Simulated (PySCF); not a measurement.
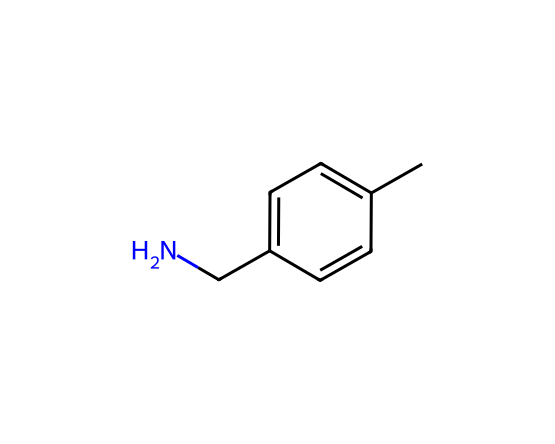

2D structure.

**Give its SMILES.**

Cc1ccc(CN)cc1

**Give the formula, hydrogens included.**

C8H11N.

**An optimisation with PBE0-D3(BJ)/def2-SVP gave a structure of which point group?**

Cs. Other conformers may differ.

The parts below concern this one geometry. Atoms keep their numbers from picture to picture. The geometry was computed by an optimisation with PBE0-D3(BJ)/def2-SVP. No frequency run is at hand to confirm it as a minimum.

## Dipole moment

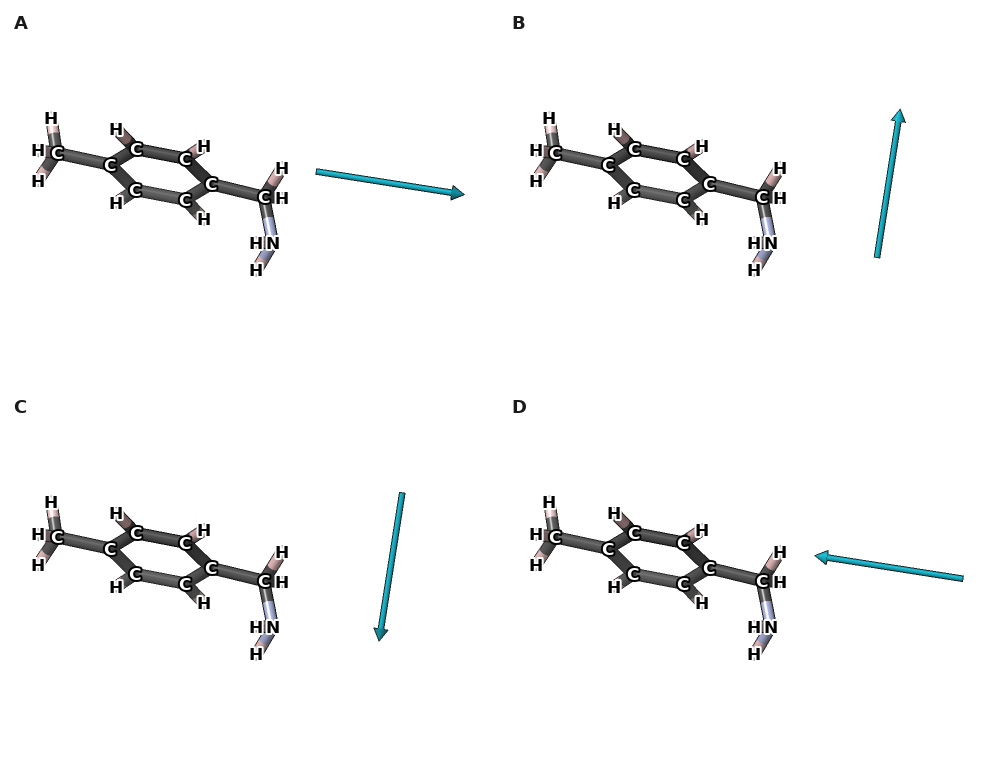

The same molecule four times, each with an arrow. No frequency run is at hand to confirm it as a minimum. Level of theory: CAM-B3LYP/def2-SVPD in benzene (IEF-PCM) (PySCF 2.14.0).

**Which arrow points along the dipole moment, from the negative to the positive end?**

D. The dipole moment is 1.95 D.

## Bond orders

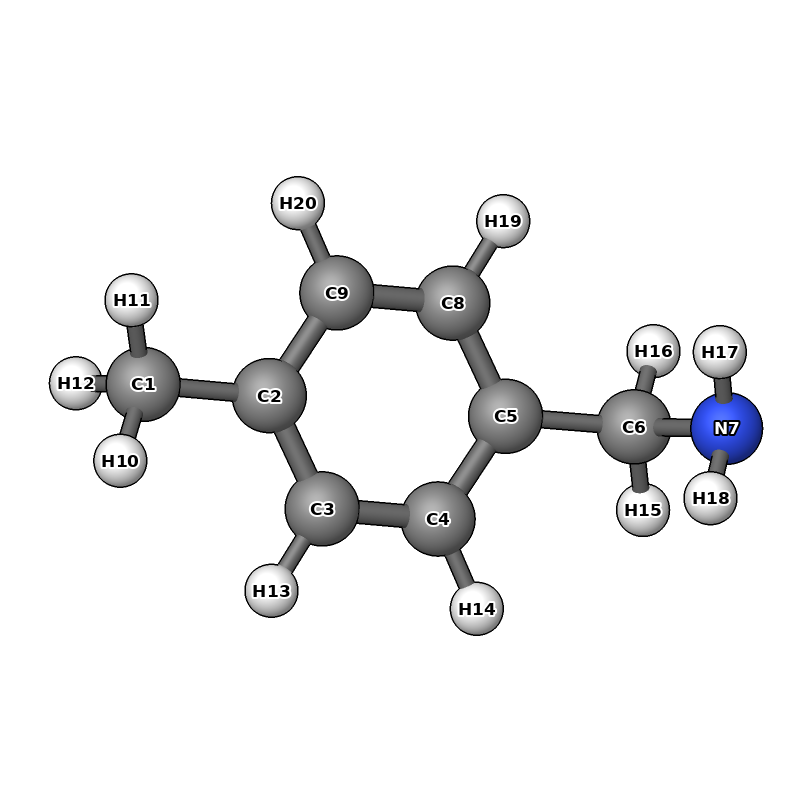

The thickness of each stick grows with its Mayer bond order. No frequency run is at hand to confirm it as a minimum. Computed with PBE0/pcSseg-1 in benzene (IEF-PCM) (PySCF 2.14.0).

List the Mayer bond orders of C1–C2, C1–H10, C1–H12, C2–C3, C5–C6, C4–C5, C6–N7, C6–H15, N7–H17, C3–C4, C4–H14, C3–H13 (one bond of each equivalent set).

```json
{"bond": "C1–C2", "Mayer order": "1.07", "length (Å)": "1.502"}
{"bond": "C1–H10", "Mayer order": "0.95", "length (Å)": "1.100"}
{"bond": "C1–H12", "Mayer order": "0.94", "length (Å)": "1.103"}
{"bond": "C2–C3", "Mayer order": "1.40", "length (Å)": "1.400"}
{"bond": "C5–C6", "Mayer order": "1.03", "length (Å)": "1.511"}
{"bond": "C4–C5", "Mayer order": "1.38", "length (Å)": "1.399"}
{"bond": "C6–N7", "Mayer order": "1.04", "length (Å)": "1.455"}
{"bond": "C6–H15", "Mayer order": "0.95", "length (Å)": "1.102"}
{"bond": "N7–H17", "Mayer order": "0.96", "length (Å)": "1.019"}
{"bond": "C3–C4", "Mayer order": "1.45", "length (Å)": "1.393"}
{"bond": "C4–H14", "Mayer order": "0.97", "length (Å)": "1.094"}
{"bond": "C3–H13", "Mayer order": "0.97", "length (Å)": "1.094"}
```

## NMR shielding

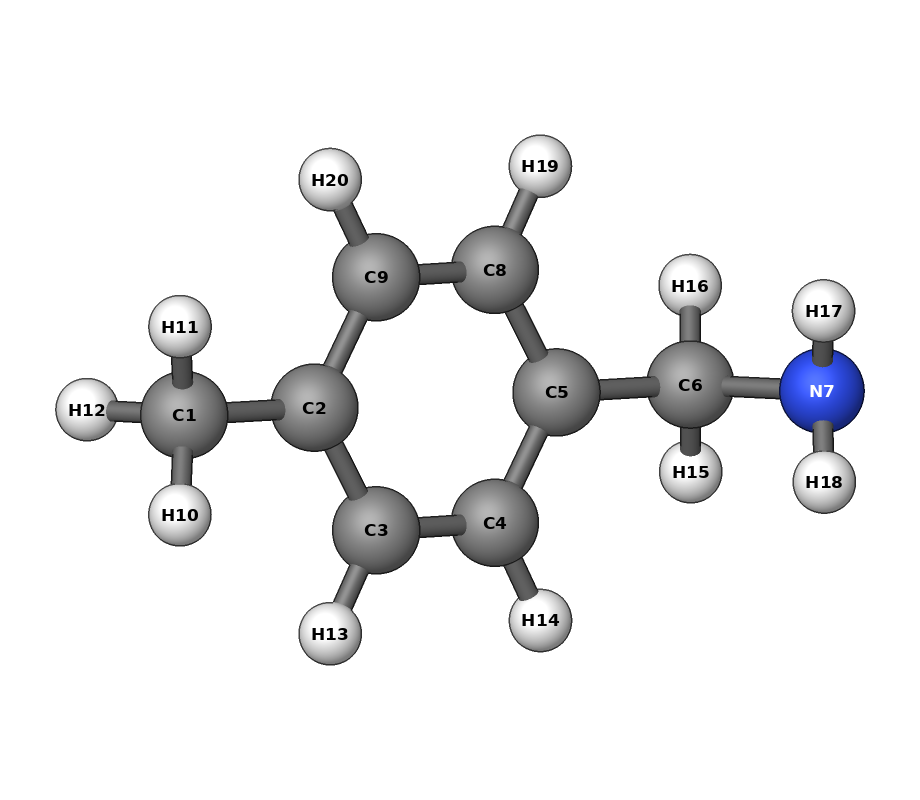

No frequency run is at hand to confirm it as a minimum. Level of theory: GIAO PBE0/pcSseg-1 NMR shielding, non-relativistic, IEF-PCM benzene (PySCF 2.14.0). Principal shieldings σ11 ≤ σ22 ≤ σ33, span Ω = σ33 − σ11, skew κ = 3(σiso − σ22)/Ω.

Give the shielding tensors of the C atoms.

```tsv
atom	σ11	σ22	σ33	σiso	Ω	κ
C1	141.6	155.9	188.2	161.9	46.6	0.39
C2	−61.6	12.3	176.5	42.4	238.1	0.38
C3, C9	−55.4	42.0	161.1	49.2	216.4	0.10
C4, C8	−52.5	42.9	162.9	51.1	215.5	0.11
C5	−56.5	−14.0	175.4	34.9	231.9	0.63
C6	117.4	130.4	152.1	133.3	34.8	0.25
```

Shieldings and span in ppm.

Wall times with 20 atoms in the input: PBE0/pcSseg-1 NMR shielding, 65 s; PBE0-D3(BJ)/def2-SVP geometry optimisation, 87 s; TDDFT CAM-B3LYP/def2-SVPD, 2 min. They ran on one thread (processor not recorded). This isn't a like-for-like benchmark.
